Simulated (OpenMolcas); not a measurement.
**Single-point calculation, with input and output: GeNH4Cl (part 1 of 4)**

- system: GeNH4Cl
- method: CASPT2/cc-pVDZ (OpenMolcas 26.06)

A bond length was changed on purpose from its optimised value.

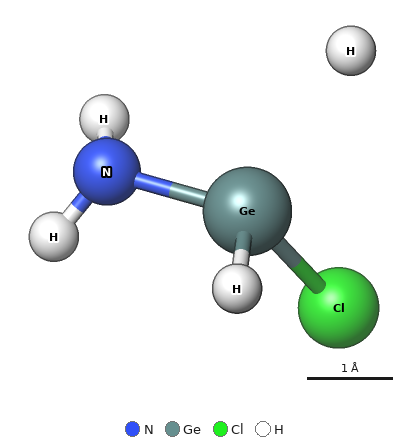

Figure 1. The structure (ball-and-stick view, seen at a tilt). Sticks mark near contacts.

Input
```
&GATEWAY
 BasLib = $CurrDir
 Coord = struct.xyz
 Basis = cc-pVDZ
 Group = NoSym

&SEWARD

&RASSCF
 FileOrb = $CurrDir/step2.RasOrb
 Spin = 1
 Nactel = 10 0 0
 Inactive = 25
 Ras2 = 10
 OrbListing = Few

&CASPT2
 IPEA = 0.25
 Imaginary = 0.1
 Frozen = 15
```

File struct.xyz
```
7

N     -1.443071     0.486499    -0.320787
Ge    -0.070271    -0.025701     0.755113
Cl    -0.255671    -2.083601     1.436413
H     -2.351071     0.497799     0.122313
H     -1.509071    -0.014301    -1.195787
H     -0.090871     0.835899     2.019113
H      1.880200     0.061300    -0.450600
```

Machine: 1 thread of Arm Neoverse V2, 112 GiB of memory available, shared host.

Launch command:
```bash
export MOLCAS_MEM=1860
pymolcas step3.inp > step3.log
```

Output
```
--- Start Module: gateway ---

                                              &GATEWAY

                       available to each process: 1.9 GB of memory, 1 thread

 Basis Set     1 Label: N.CC-PVDZ
 Basis set is read from library:.
 basistype.tbl is not found

 Basis Set     2 Label: GE.CC-PVDZ
 Basis set is read from library:.
 basistype.tbl is not found

 Basis Set     3 Label: CL.CC-PVDZ
 Basis set is read from library:.
 basistype.tbl is not found

 Basis Set     4 Label: H.CC-PVDZ
 Basis set is read from library:.
 basistype.tbl is not found

++    Symmetry information:
      ---------------------

                    Character Table for C1

                             E
                    a        1  x, y, xy, Rz, z, xz, Ry, yz, Rx, I
--

++    Basis set information:
      ----------------------

      Basis set label: N.CC-PVDZ.........

      Electronic valence basis set:
      ------------------
      Associated Effective Charge   7.000000 au
      Associated Actual Charge      7.000000 au
      Nuclear Model: Point charge

      Shell  nPrim  nBasis  Cartesian Spherical Contaminant
         s       9       3        X
         p       4       2        X
         d       1       1                 X

      Basis set label: GE.CC-PVDZ.........

      Electronic valence basis set:
      ------------------
      Associated Effective Charge  32.000000 au
      Associated Actual Charge     32.000000 au
      Nuclear Model: Point charge

      Shell  nPrim  nBasis  Cartesian Spherical Contaminant
         s      14       5        X
         p      11       4        X
         d       6       2                 X

      Basis set label: CL.CC-PVDZ.........

      Electronic valence basis set:
      ------------------
      Associated Effective Charge  17.000000 au
      Associated Actual Charge     17.000000 au
      Nuclear Model: Point charge

      Shell  nPrim  nBasis  Cartesian Spherical Contaminant
         s      12       4        X
         p       8       3        X
         d       1       1                 X

      Basis set label: H.CC-PVDZ.........

      Electronic valence basis set:
      ------------------
      Associated Effective Charge   1.000000 au
      Associated Actual Charge      1.000000 au
      Nuclear Model: Point charge

      Shell  nPrim  nBasis  Cartesian Spherical Contaminant
         s       4       2        X
         p       1       1        X
--

++    Molecular structure info:
      -------------------------

                    ************************************************
                    **** Cartesian Coordinates / bohr, angstrom ****
                    ************************************************

     Center  Label                x              y              z                     x              y              z
        1      N1              -2.727009       0.919350      -0.606200             -1.443071       0.486499      -0.320787
        2      GE2             -0.132793      -0.048568       1.426957             -0.070271      -0.025701       0.755113
        3      CL3             -0.483148      -3.937435       2.714427             -0.255671      -2.083601       1.436413
        4      H4              -4.442880       0.940704       0.231138             -2.351071       0.497799       0.122313
        5      H5              -2.851731      -0.027025      -2.259710             -1.509071      -0.014301      -1.195787
        6      H6              -0.171721       1.579620       3.815571             -0.090871       0.835899       2.019113
        7      H7               3.553063       0.115840      -0.851511              1.880200       0.061300      -0.450600

                    ***************************************
                    *    InterNuclear Distances / bohr    *
                    ***************************************

               1 N1            2 GE2           3 CL3           4 H4            5 H5            6 H6
    1 N1       0.000000
    2 GE2      3.435192        0.000000
    3 CL3      6.296811        4.111401        0.000000
    4 H4       1.909399        4.580993        6.755919        0.000000
    5 H5       1.909261        4.580895        6.756000        3.110077        0.000000
    6 H6       5.149515        2.891018        5.634483        5.612412        6.831749        0.000000
    7 H7       6.336017        4.336355        6.740620        8.110958        6.559331        6.148034

               7 H7
    7 H7       0.000000

                    *******************************************
                    *    InterNuclear Distances / angstrom    *
                    *******************************************

               1 N1            2 GE2           3 CL3           4 H4            5 H5            6 H6
    1 N1       0.000000
    2 GE2      1.817825        0.000000
    3 CL3      3.332129        2.175660        0.000000
    4 H4       1.010410        2.424157        3.575078        0.000000
    5 H5       1.010337        2.424105        3.575121        1.645782        0.000000
    6 H6       2.725006        1.529861        2.981640        2.969961        3.615206        0.000000
    7 H7       3.352876        2.294700        3.566982        4.292134        3.471048        3.253399

               7 H7
    7 H7       0.000000

                    **************************************
                    *    Valence Bond Angles / degree    *
                    **************************************
                          Atom centers                 Phi
                      4 H4       1 N1       5 H5       109.06
--

            Nuclear Potential Energy            270.29281116 au

--- Stop Module: gateway /rc=_RC_ALL_IS_WELL_ ---

--- Start Module: seward ---

                                              &SEWARD

                       available to each process: 1.9 GB of memory, 1 thread

               SEWARD will generate:
                  Multipole Moment integrals up to order  2
                  Kinetic Energy integrals
                  Nuclear Attraction integrals (point charge)
                  One-Electron Hamiltonian integrals
                  Velocity integrals
                  Orbital angular momentum around ( -0.5424  -0.9909   1.5195 )
                  Velocity quadrupole around ( -0.5424  -0.9909   1.5195 )
                  Two-Electron Repulsion integrals

                   Integrals are discarded if absolute value <: 1.00E-14
                   Integral cutoff threshold is set to       <: 1.00E-16

            Nuclear Potential Energy            270.29281116 au

      Basis set specifications :
      Symmetry species         a
      Basis functions           79

--- Stop Module: seward /rc=_RC_ALL_IS_WELL_ ---
--- Module seward spent 1 second ---

--- Start Module: rasscf ---

                                              &RASSCF

                       available to each process: 1.9 GB of memory, 1 thread

      Header of the ONEINT file:
      --------------------------

      OrdInt status: non-squared

      Cartesian coordinates in angstrom:
      -----------------------------------------------------
      No.  Label        X            Y            Z
      -----------------------------------------------------
       1   N1        -1.44307100   0.48649900  -0.32078700
       2   GE2       -0.07027100  -0.02570100   0.75511300
       3   CL3       -0.25567100  -2.08360100   1.43641300
       4   H4        -2.35107100   0.49779900   0.12231300
       5   H5        -1.50907100  -0.01430100  -1.19578700
       6   H6        -0.09087100   0.83589900   2.01911300
       7   H7         1.88020000   0.06130000  -0.45060000
      -----------------------------------------------------
      Nuclear repulsion energy =  270.29281116

++    Wave function specifications:
      -----------------------------

      Number of closed shell electrons          50
      Number of electrons in active shells      10
      Max number of holes in RAS1 space          0
      Max nr of electrons in RAS3 space          0
      Number of inactive orbitals               25
      Number of active orbitals                 10
      Number of secondary orbitals              44
      Spin quantum number                      0.0
      State symmetry                             1
--

++    Orbital specifications:
      -----------------------

      Symmetry species                           1
                                                 a
      Frozen orbitals                            0
      Inactive orbitals                         25
      Active orbitals                           10
      RAS1 orbitals                              0
      RAS2 orbitals                             10
      RAS3 orbitals                              0
      Secondary orbitals                        44
      Deleted orbitals                           0
      Number of basis functions                 79
--

++    CI expansion specifications:
      ----------------------------

      Number of CSFs                         19404
      Number of spin combinations            31878
      Number of determinants                 63504
      Number of root(s) required                 1
      Root chosen for geometry opt.              1
      CI root used                               1

      highest root included in the CI            1
      max. size of the explicit Hamiltonian    200
--

++    Optimization specifications:
      ----------------------------

      RASSCF algorithm: Conventional
      Maximum number of macro iterations       200
      Maximum number of SX iterations          100
      Threshold for RASSCF energy            1.000E-08
      Threshold for max MO rotation          1.000E-01
      Threshold for max BLB element          1.000E-04
      Level shift parameter                  5.000E-01
      Make Quasi-Newton update
--

      The MO-coefficients are taken from the file:
      step2.RasOrb
      Title: RASSCF average (pseudo-natural) orbitals

      Total molecular charge    0.00

      ************************************************************************************************************************
      *                                            Wave function control section                                             *
      ************************************************************************************************************************

                                         RASSCF iterations: Energy and convergence statistics
                                         ----------------------------------------------------

          iter iter root      energy       change     param      element    value   shift minimum  type update hh:mm:ss
 Nr of preliminary CI iterations:   4
      Total energies have been shifted. Add                -2000.00 au
        1   1    6    1  -591.68489098    0.00E+00  -2.09E-04   30  46 1 -1.09E-04*  0.00   0.00    SX    NO    0:00:00
        2   1    5    1  -591.68489105   -7.24E-08*  6.55E-05   26  39 1 -1.02E-05   0.00   0.00    SX    NO    0:00:00
        3   1    4    1  -591.68489106   -5.29E-09   2.86E-05   26  39 1 -3.69E-06   0.00   0.00    SX    NO    0:00:00
        4   6    5    1  -591.68489624   -5.18E-06*  1.80E-04   30  46 1  8.37E-05   0.00   0.00    SX    NO    0:00:00
        5   1    5    1  -591.68489629   -4.75E-08* -6.88E-05   31  46 1 -7.84E-06   0.00   1.24    QN   YES    0:00:00
        6   3    5    1  -591.68489630   -1.13E-08* -1.75E-04   30  46 1  1.44E-05   0.00   1.09    QN   YES    0:00:00
        7   3    5    1  -591.68489629    5.56E-09  -7.78E-05   30  46 1 -1.81E-05   0.00   0.35    QN   YES    0:00:00
      Convergence after  7 iterations
        8   1    5    1  -591.68489630   -6.68E-09  -7.78E-05   23  38 1 -5.38E-06   0.00   0.35    QN   YES    0:00:00

      ************************************************************************************************************************
                                                      Wave function printout:
                       occupation of active orbitals, and spin coupling of open shells (u,d: Spin up or down)
      ************************************************************************************************************************

      Note: transformation to natural orbitals
      has been made, which may change the order of the CSFs.

      printout of CI-coefficients larger than  0.05 for root  1
      energy=   -2591.684896
      conf/sym  1111111111     Coeff  Weight
             1  2222200000  -0.95007 0.90263
            27  2222020000   0.24226 0.05869

      Natural orbitals and occupation numbers for root  1
      sym 1:   1.974829   1.987496   1.984411   1.978882   1.874368   0.129804   0.025986   0.015520   0.017648   0.011055

      ************************************************************************************************************************
      *                                                    Final results                                                     *
      ************************************************************************************************************************

++    Final optimization conditions:
      ------------------------------

      Average CI energy                           -2591.68489630
      RASSCF energy for state  1                  -2591.68489630
      Super-CI energy                                -0.00000001
      RASSCF energy change                            0.00000000
      Max change in MO coefficients               3.682E-04
      Max non-diagonal density matrix element    -7.780E-05
      Maximum BLB matrix element                 -5.380E-06
      (orbital pair  23,  38 in symmetry   1)
      Norm of electronic gradient            2.538E-05
--

      Final state energy(ies):
      ------------------------

::    RASSCF root number  1 Total energy:  -2591.68489630

++    Molecular orbitals:
      -------------------

      Pseudonatural active orbitals and approximate occupation numbers

      Molecular orbitals for symmetry species 1: a

      Orbital                 1         2         3         4         5         6         7         8         9        10
      Energy          -405.3445 -104.8115  -52.2441  -46.3336  -46.3330  -46.3324  -15.5685  -10.5385   -8.0048   -8.0038
      Occ. No.           2.0000    2.0000    2.0000    2.0000    2.0000    2.0000    2.0000    2.0000    2.0000    2.0000
```

The OpenMolcas run behind this (7 atoms in its input) took 17 s (wall time) on one thread of Arm Neoverse V2. The machine was shared, so the time is rough.
